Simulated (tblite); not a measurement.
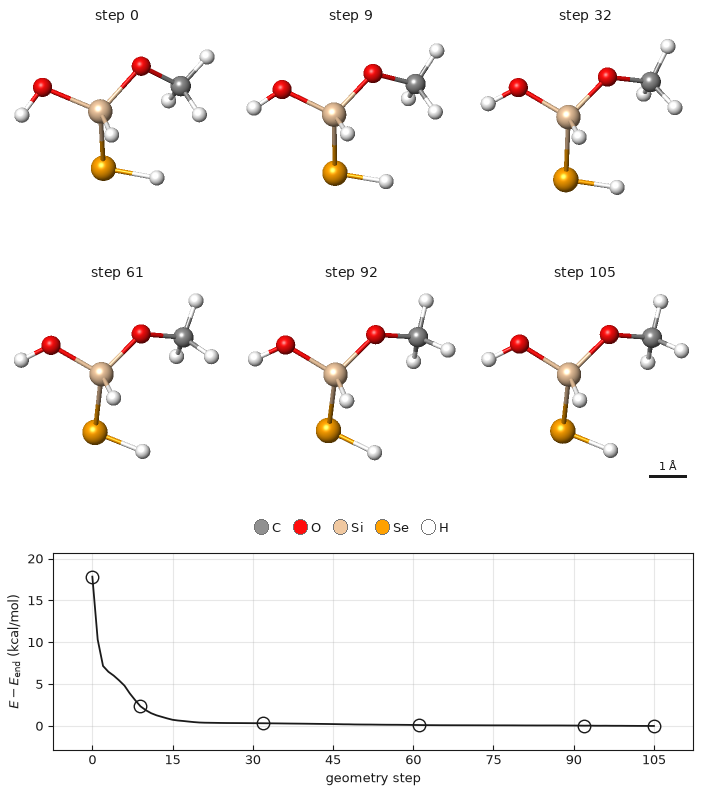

Frames of a relaxation of CH6O2SeSi, marked on the history of the run. The picture is a ball-and-stick view, seen at a tilt.

These are results of GFN2-xTB geometry optimisation, dihedral held, gas phase in tblite 0.8.0, not measurements. 

What happens along the run?

The largest move after the best rigid fit is that of an H atom, 0.70 Å. Largest moves by element: H 0.70 Å, O 0.32 Å, Se 0.29 Å, Si 0.18 Å, C 0.18 Å. Near-neighbour distances that change, for instance: O–Si 1.731 → 1.609 Å, H–Se 1.533 → 1.433 Å, H–O 0.997 → 0.952 Å, C–H 1.120 → 1.095 Å. Bond angles that change, for instance: C–O–Si 109.1° → 130.6°, Si–O–H 103.9° → 121.4°, O–Si–O 109.5° → 103.8°. Among other motions, groups turn about C–O by about 25°, O–Si by about 20°. After 105 geometry steps the energy has fallen by 17.8 kcal/mol. From step 0 to 9: an H atom moves most (0.24 Å), energy −15.5 kcal/mol. From step 9 to 32: the Se atom moves most (0.23 Å), energy −2.02 kcal/mol. From step 32 to 61: an H atom moves most (0.27 Å), energy −0.21 kcal/mol. From step 61 to 92: an H atom moves most (0.21 Å), energy −0.08 kcal/mol. From step 92 to 105: an H atom moves most (0.12 Å), energy −0.03 kcal/mol.

| step | E − E(0), kcal/mol |
| --- | --- |
| 0 | 0.00 |
| 1 | -7.52 |
| 2 | -10.67 |
| 3 | -11.37 |
| 4 | -11.83 |
| 5 | -12.40 |
| 6 | -13.02 |
| 7 | -13.95 |
| 8 | -14.75 |
| 9 | -15.50 |
| 10 | -15.96 |
| 15 | -17.10 |
| 20 | -17.43 |
| 25 | -17.49 |
| 30 | -17.51 |
| 35 | -17.54 |
| 40 | -17.57 |
| 45 | -17.62 |
| 50 | -17.67 |
| 55 | -17.70 |
| 60 | -17.72 |
| 65 | -17.75 |
| 70 | -17.76 |
| 75 | -17.77 |
| 80 | -17.78 |
| 85 | -17.78 |
| 90 | -17.79 |
| 95 | -17.82 |
| 100 | -17.83 |
| 105 | -17.84 |
